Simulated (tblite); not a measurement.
# C₂H₈F₄OSi₃: frequency calculation

The run: frequency calculation of C₂H₈F₄OSi₃. Method and program: GFN2-xTB harmonic vibrations, gas phase (tblite 0.8.0).

It belongs to a series of runs on one base structure; here: H on C replaced by OCHF2.

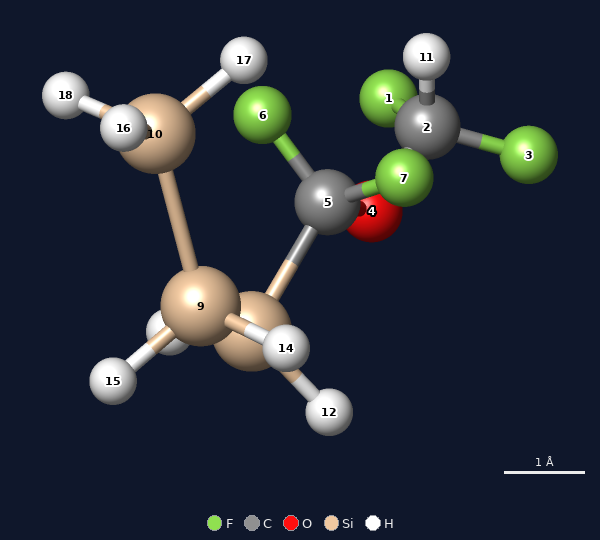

Figure 1. The structure as given in the input (ball-and-stick view, seen at a tilt; atoms are numbered from 1 in the order of the input). Bond lengths as drawn: C–F 1.34 to 1.37 Å, C–H 1.10 Å, C–O 1.36 to 1.37 Å, C–Si 1.94 Å, H–Si 1.46 to 1.47 Å and Si–Si 2.32 to 2.33 Å.

Results in brief:

- outcome: converged
- total energy: −994.5184 eV
- zero-point energy: 58.1770 kcal/mol
- hardware: 1 CPU thread, shared host
- wall time: 1.8 s
- peak memory: 0.18 GiB

Input:
```
{"job": {"kind": "ir", "xc": "GFN2-xTB", "basis": "xTB"}, "charge": 0, "multiplicity": 1}
F     -2.967762    -0.516438     2.669406
C     -2.830936    -0.055938     1.414893
F     -4.052572    -0.130304     0.857891
O     -1.956902    -0.853884     0.727913
C     -0.887536    -0.257114     0.130620
F     -0.167674     0.452543     1.061475
F     -1.318436     0.722983    -0.729093
Si     0.204836    -1.595490    -0.757268
Si     1.801300    -0.348522    -1.894553
Si     2.545539     1.596948    -0.845139
H     -2.531217     1.003423     1.460074
H     -0.812911    -2.372915    -1.466633
H      0.631465    -2.404280     0.387245
H      1.260621    -0.063044    -3.236159
H      2.904654    -1.286381    -2.168506
H      3.556833     2.287827    -1.651628
H      1.453527     2.542114    -0.620020
H      3.158412     1.284789     0.447880
```

The first line tells a small driver script what to run in tblite; the rest is the geometry in Å.

Launch command:
```bash
OMP_NUM_THREADS=1 python <driver script> task.json out
```

Output:
```
mode    cm-1     km/mol
  1      14.5      0.11
  2      18.9      0.58
  3      30.4      2.05
  4      45.6      0.13
  5      61.1      0.18
  6      71.9      0.57
  7      93.5      0.56
  8     146.0     11.86
  9     189.5      0.20
 10     216.6      2.13
 11     307.7     49.07
 12     340.4     12.66
 13     363.6     29.20
 14     370.5      4.16
 15     394.8     16.19
 16     439.5     11.61
 17     445.0      6.74
 18     461.7     15.82
 19     483.8     30.58
 20     489.6      7.78
 21     542.6     14.74
 22     557.8      6.73
 23     574.1     24.58
 24     597.7     36.06
 25     609.5    798.08
 26     682.9    233.46
 27     757.7     27.33
 28     770.8    485.78
 29     786.0    250.23
 30     794.4     83.10
 31     812.9    132.14
 32     830.1    100.44
 33     937.8    112.42
 34    1024.6    120.74
 35    1043.9    285.69
 36    1072.0    398.45
 37    1090.7    169.72
 38    1160.3    107.89
 39    1257.8     28.82
 40    1316.4     23.04
 41    2150.0    203.89
 42    2159.3    191.52
 43    2232.1    266.03
 44    2241.1     86.55
 45    2251.8    550.03
 46    2257.8    130.71
 47    2275.9    282.80
 48    2922.9     21.51
```

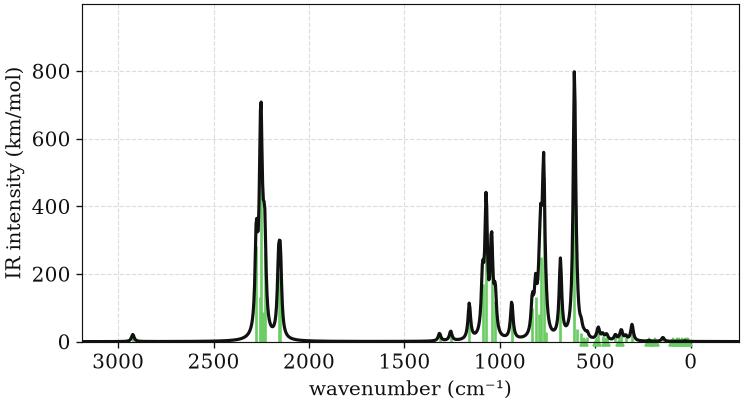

Figure 2. Harmonic infrared spectrum, unscaled: sticks (degenerate modes added up, dark ones marked on the axis) with a Lorentzian envelope of 16 cm⁻¹ full width, scaled to the tallest stick. 48 modes from 14 to 2923 cm⁻¹, none imaginary. The strongest line is at 610 cm⁻¹ (798 km/mol).

Hardware used: one thread of Arm Neoverse N1. The machine was shared with other jobs.
